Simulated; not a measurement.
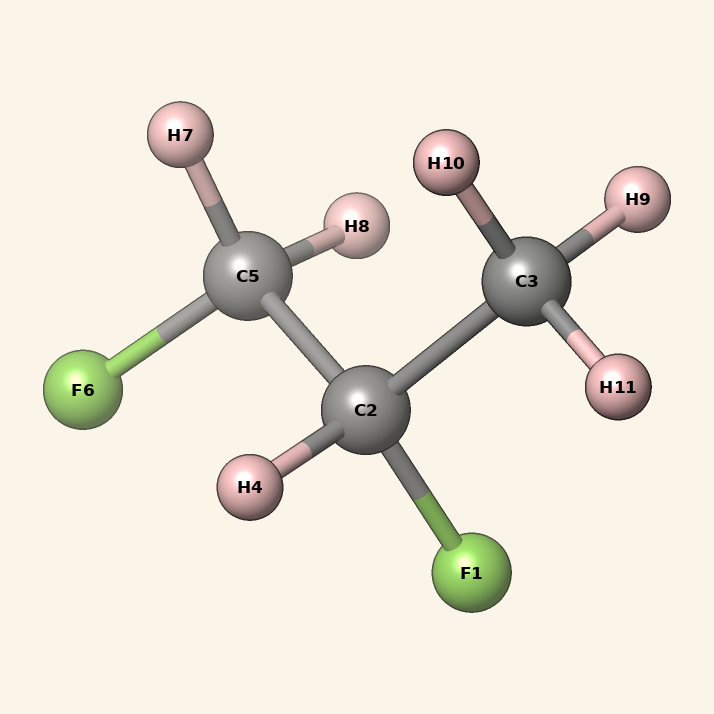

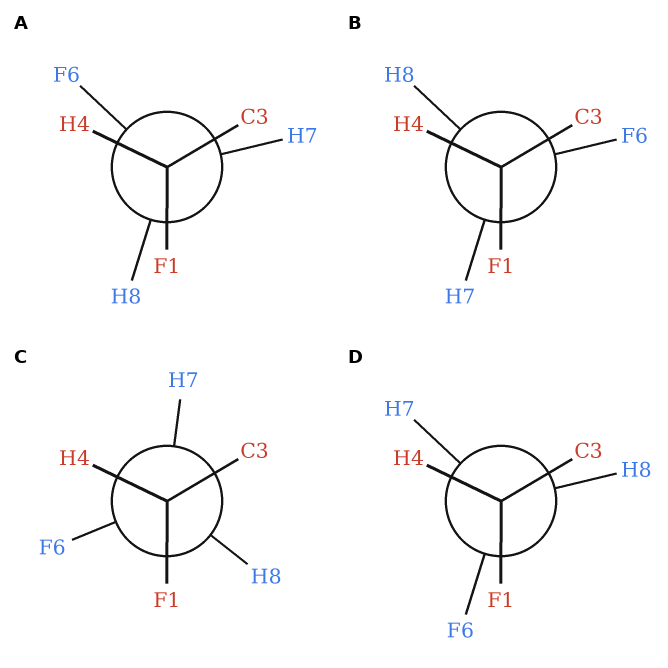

Distant atoms are faded towards the background colour. Bonds that would overlap in a projection are set slightly apart. Computed geometry: PBE0-D4/def2-TZVP optimisation.

Question: Which Newman projection shows the view along C2–C5, with C2 in front?

Answer: C. The torsion angle F1–C2–C5–F6 is 68°, synclinal (gauche).

Run time: the PBE0-D4/def2-TZVP run behind this (11 atoms in its input) took 19 s of wall time on 4 threads (processor not recorded). The program was a development build.
